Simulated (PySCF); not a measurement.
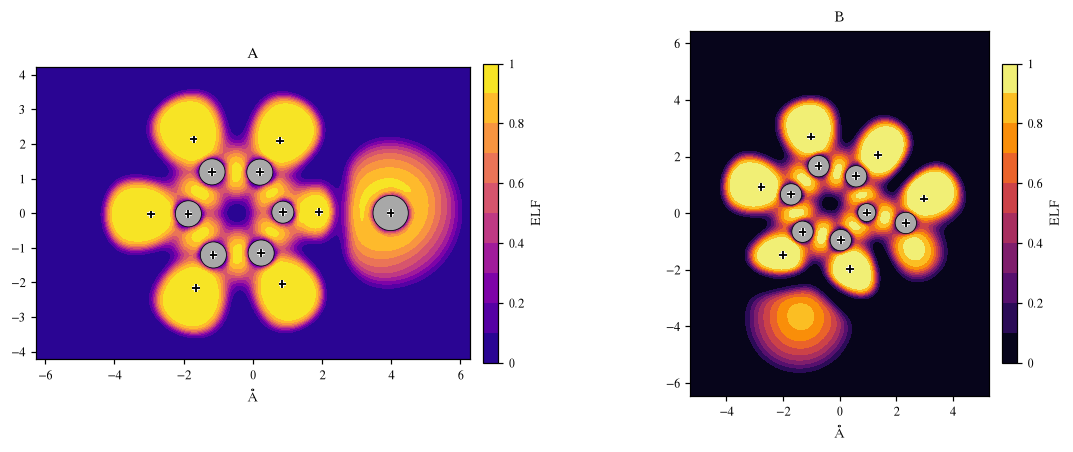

The ELF of 2 systems, each on a plane through atoms (crosses mark nuclei in the plane; grey discs cover the cores).

The calculation used PBE0-D3(BJ)/def2-SVPD, SCF density, gas phase in PySCF.

System 1: C5H6N···HCl (SMILES c1cc[nH+]cc1.Cl) (charge +1), the plane of atoms C5, N4 and H10. Geometry: GFN2-xTB.

```xyz
14

C     0.7347    1.2589    0.0444
C    -0.6526    1.1664    0.0713
C    -1.2418   -0.0802   -0.0098
N    -0.4869   -1.1755   -0.1179
C     0.8464   -1.1185   -0.1466
C     1.4939    0.0986   -0.0634
H     1.2184    2.2218    0.1057
H    -1.2675    2.0484    0.1530
H    -2.3134   -0.2135    0.0100
H    -0.9493   -2.1085   -0.1669
H     1.3815   -2.0524   -0.2372
H     2.5713    0.1393   -0.0841
Cl   -1.8076   -4.0021   -0.0863
H    -1.7220   -4.2252   -1.3446
```

System 2: C6H8N···Cl3Zn (SMILES C[n+]1ccccc1.[Cl][Zn-]([Cl])[Cl]), the plane of atoms C3, N2 and C7. Geometry: GFN2-xTB.

```yaml
atoms:
  - { symbol: C, position_ang: [2.1890, -0.1084, -0.1781] }
  - { symbol: N, position_ang: [0.7524, -0.0611, -0.1105] }
  - { symbol: C, position_ang: [0.1113, 1.1019, 0.0433] }
  - { symbol: C, position_ang: [-1.2518, 1.1490, 0.2174] }
  - { symbol: C, position_ang: [-1.9754, -0.0415, 0.2464] }
  - { symbol: C, position_ang: [-1.2948, -1.2346, 0.1032] }
  - { symbol: C, position_ang: [0.0833, -1.2161, -0.0441] }
  - { symbol: H, position_ang: [2.5095, -0.7823, -0.9707] }
  - { symbol: H, position_ang: [2.6030, 0.8825, -0.3465] }
  - { symbol: H, position_ang: [2.5420, -0.5009, 0.7818] }
  - { symbol: H, position_ang: [0.7072, 2.0020, 0.0268] }
  - { symbol: H, position_ang: [-1.7421, 2.1010, 0.3377] }
  - { symbol: H, position_ang: [-3.0454, -0.0278, 0.3817] }
  - { symbol: H, position_ang: [-1.7866, -2.1941, 0.1438] }
  - { symbol: H, position_ang: [0.6287, -2.1390, -0.1617] }
  - { symbol: Cl, position_ang: [-0.5890, -4.3378, 0.9688] }
  - { symbol: Zn, position_ang: [0.3293, -3.6668, 2.9086] }
  - { symbol: Cl, position_ang: [0.9403, -4.7111, 4.7158] }
  - { symbol: Cl, position_ang: [1.0312, -1.4947, 2.5121] }
```

Q: Match each panel to its system.

A: Panel A is system 1, C5H6N···HCl: the plane holds C, N, H and Cl. Cl13···H10 (2.08 Å): the ELF dips to about 0.20 between them (a closed-shell contact with the geometry of a hydrogen bond). Panel B is system 2, C6H8N···Cl3Zn: the plane holds C, N and H. C–N (1.34 Å): the ELF peaks at about 0.90 between the atoms; localised, covalent bonding.

Of two timed runs behind this (inputs of 14 to 19 atoms), the shorter took 2.3 min of wall time and the longer 5.5 min, on one thread of Intel Xeon at 2.5 GHz or Intel Xeon at 2.7 GHz. The hosts were shared with other jobs.
